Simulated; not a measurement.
**Frequency calculation, with input and output: SiHCl$_{2}$OF**

System: SiHCl$_{2}$OF.
Method: MP2/6-31G*, RHF.

The geometry was optimised with MP2/6-31G*. Figures and captions count atoms from 1; the log counts them from 0 in places.

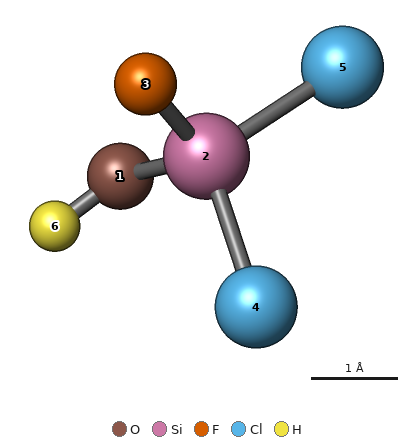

Figure 1. The structure (ball-and-stick view, seen at a tilt; atoms are numbered from 1 in the order of the input). Bond lengths as drawn: Cl–Si 2.01 to 2.03 Å, F–Si 1.60 Å, H–O 0.97 Å and O–Si 1.64 Å.

### Key numbers

- outcome: converged
- total energy: −1383.673200 hartree
- SCF energy: −1382.984279 hartree
- MP2 energy: −1383.673200 hartree
- correlation energy: −0.688921 hartree
- basis functions: 89
- largest force: 0.002 eV/Å
- SCF solution under orbital rotations: stable
- zero-point energy: 0.021191 hartree
- wavenumbers, lowest and highest: 149 and 3817 cm⁻¹
- hardware: 1 thread of Arm Neoverse V2, 24 GiB of memory available, shared host
- wall time: 1.9 min
- peak memory: 0.18 GiB

### The input
```yaml
crystal:
  periodic: [false, false, false]
  atoms:
    - symbol: O
      position_ang: [-0.546963, 0.472608, 1.115940]
    - symbol: Si
      position_ang: [0.213187, 0.014185, -0.257244]
    - symbol: F
      position_ang: [1.587620, -0.744076, 0.059525]
    - symbol: Cl
      position_ang: [-0.918119, -1.270485, -1.348138]
    - symbol: Cl
      position_ang: [0.619765, 1.686902, -1.302477]
    - symbol: H
      position_ang: [-0.913389, -0.223234, 1.686294]
basis:
  gaussian: {orbitals: "6-31G*"}
correlation: {method: mp2}
phonons: {temperatures: {t_min: 298.15, t_max: 298.15, t_step: 1}}
magnetization: {spin_polarized: false, initial_magnetization: 0}
```

Command:
```bash
dft run run.yaml --threads 1 --pin off --max-ram 3480MiB --events-out events.jsonl --progress --plain --runs-dir runs
```

### The program's output
```
Functional definition: HF
  name "HF"
  exchange = exact_x
  correlation = 0
these checks for a lower state are left out or cut short: cluster_reference
858 factors; integrals over basis functions are off by at most 3.1e-4 eV
mean field evaluation 1: about -37629.9597 eV, gradient 3.9e1 eV
mean field evaluation 2: about -37630.0206 eV, gradient 3.9e1 eV
mean field evaluation 4: about -37632.8980 eV, gradient 2.3e0 eV
mean field evaluation 8: about -37632.9194 eV, gradient 1.0e-4 eV
mean field -37632.91940041 eV, -1382.9842794562 hartree, gradient 3.1e-6 eV, S^2 0.000000; 0 other end points of the search recorded, 0 dependent functions left out
17 core orbitals not correlated: weight in the atoms' cores, before any rotation towards them, 1.000 or more for the frozen orbitals, at most 0.000 for the correlated occupied ones
reference -37632.91940041 eV, -1382.9842794562 hartree; 16, 16 occupied and 56, 56 virtual orbitals, 858 factors
second order -18.74649593 eV of doubles, -0.00000000 eV of singles
the calculation of the forces begins
these checks for a lower state are left out or cut short: starts, cluster_reference, orbital_swaps, neighbouring_geometries, increment
858 factors; integrals over basis functions are off by at most 3.1e-4 eV
mean field evaluation 16: about -37632.9193 eV, gradient 4.5e-5 eV
mean field -37632.91930984 eV, -1382.9842761277 hartree, gradient 1.7e-6 eV, S^2 0.000000; 0 other end points of the search recorded, 0 dependent functions left out
[... from here on the field's lines of each further geometry are left out, up to the last ...]
17 core orbitals not correlated: weight in the atoms' cores, before any rotation towards them, 1.000 or more for the frozen orbitals, at most 0.000 for the correlated occupied ones
reference -37632.91768678 eV, -1382.9842164814 hartree; 16, 16 occupied and 56, 56 virtual orbitals, 858 factors
second order -18.74814691 eV of doubles, -0.00000000 eV of singles
the calculation of the forces begins
these checks for a lower state are left out or cut short: starts, cluster_reference, orbital_swaps, neighbouring_geometries, increment
858 factors; integrals over basis functions are off by at most 3.1e-4 eV
mean field -37632.92098648 eV, -1382.9843377431 hartree, gradient 1.1e-6 eV, S^2 0.000000; 0 other end points of the search recorded, 0 dependent functions left out
17 core orbitals not correlated: weight in the atoms' cores, before any rotation towards them, 1.000 or more for the frozen orbitals, at most 0.000 for the correlated occupied ones
reference -37632.92098648 eV, -1382.9843377431 hartree; 16, 16 occupied and 56, 56 virtual orbitals, 858 factors
second order -18.74485000 eV of doubles, -0.00000000 eV of singles
the calculation of the forces begins
Total energy: -37651.66589634 eV, -1383.6732004746 hartree
Atom 0 at    -0.546963     0.472608     1.115940 Å, force    -0.000848    -0.000361     0.001367 eV/Å
Atom 1 at     0.213187     0.014185    -0.257244 Å, force     0.000096     0.001216    -0.000040 eV/Å
Atom 2 at     1.587620    -0.744076     0.059525 Å, force    -0.000066    -0.000286    -0.000262 eV/Å
Atom 3 at    -0.918119    -1.270485    -1.348138 Å, force     0.000096    -0.000328    -0.000091 eV/Å
Atom 4 at     0.619765     1.686902    -1.302477 Å, force     0.000308    -0.000372    -0.000397 eV/Å
Atom 5 at    -0.913389    -0.223234     1.686294 Å, force     0.000414     0.000131    -0.000577 eV/Å
Dipole moment:    -0.209682    -0.205055     0.316073 e Å
Vibrations: 148.54 191.79 243.58 286.41 308.54 334.02 529.88 654.86 846.16 933.52 1007.60 3816.69 cm⁻¹, zero-point energy 0.576626 eV
Checks for a lower state left out: cluster_reference
```

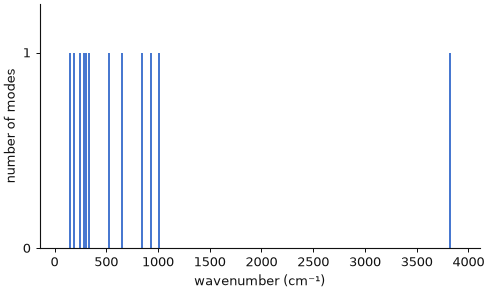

Figure 2. Harmonic vibrational wavenumbers from the force constants; neighbouring modes closer than 17 cm⁻¹ are counted in one stick. 12 modes from 149 to 3817 cm⁻¹, none imaginary.
